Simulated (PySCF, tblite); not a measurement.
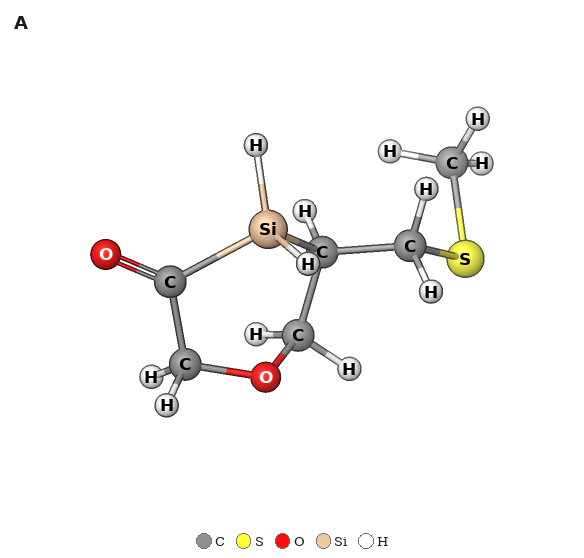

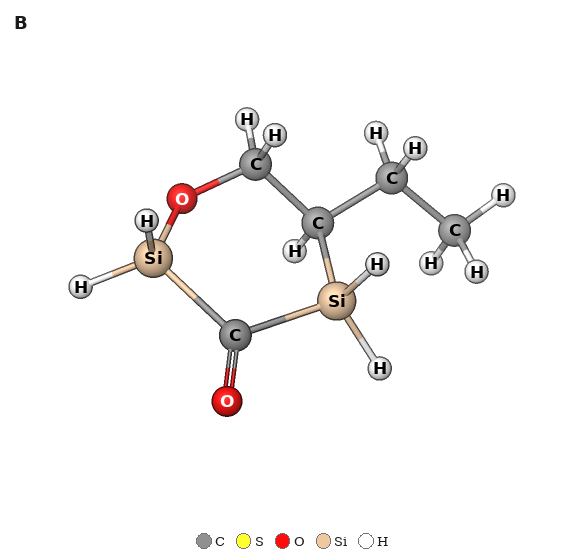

Two related species, optimised with GFN2-xTB; properties computed with PySCF 2.14.0. Both: charge 0, singlet.

**What are A and B?**

A is C6H12O2SSi (CSC[C@H]1COCC(=O)[SiH2]1), B is C5H12O2Si2 (CC[C@@H]1CO[SiH2]C(=O)[SiH2]1).

Compare them. With PBE0/pcSseg-1: dipole moment (D), HOMO–LUMO gap (eV), HOMO energy (Kohn–Sham orbital) (eV).

```csv
quantity,A,B
dipole moment (D),1.74,3.08
HOMO–LUMO gap (eV),5.11,4.36
HOMO energy (Kohn–Sham orbital) (eV),−6.49,−6.14
```

Each is one conformer, and GFN2-xTB frequency runs at these geometries show minima.

The geometry is semi-empirical. Around Si such bond lengths and angles can be off by a tenth of an ångström or more and by several degrees, and values that hang on the shape move with them.
